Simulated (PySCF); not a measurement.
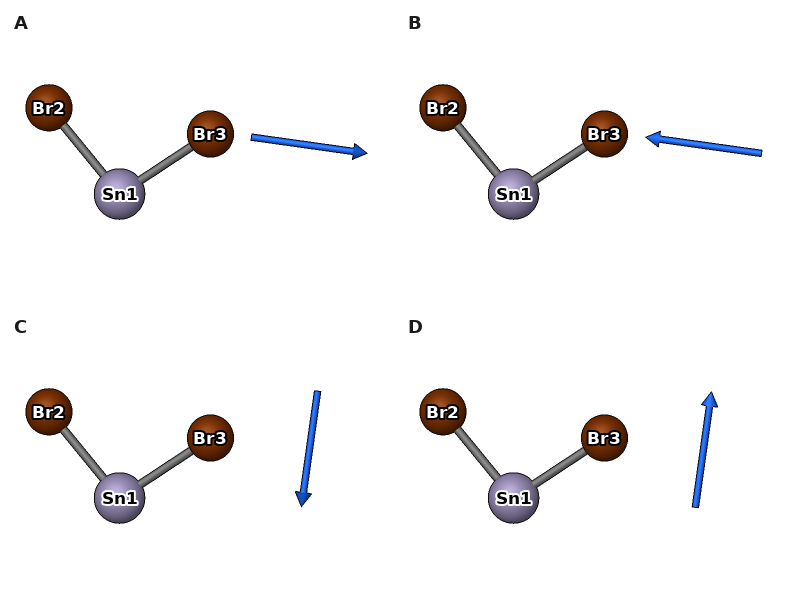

The same molecule four times, each with an arrow. The geometry was computed by an optimisation with PBE0-D3(BJ)/def2-SVP. No frequency run is at hand to confirm it as a minimum. Method: ωB97X-D/pcSseg-1 (def2-TZVP on Sn), gas phase, core potentials on Sn (PySCF 2.14.0).

Question: Which arrow points along the dipole moment, from the negative to the positive end?

Answer: C. The dipole moment is 3.39 D; it points from the side of Br2, Br3 to the side of Sn1 (the outermost atoms at the two ends).

Time and hardware: the wB97X-D/pcSseg-1 Sn:def2-TZVP NMR shielding run behind this (3 atoms in its input) took 6.9 s on one thread (processor not recorded).
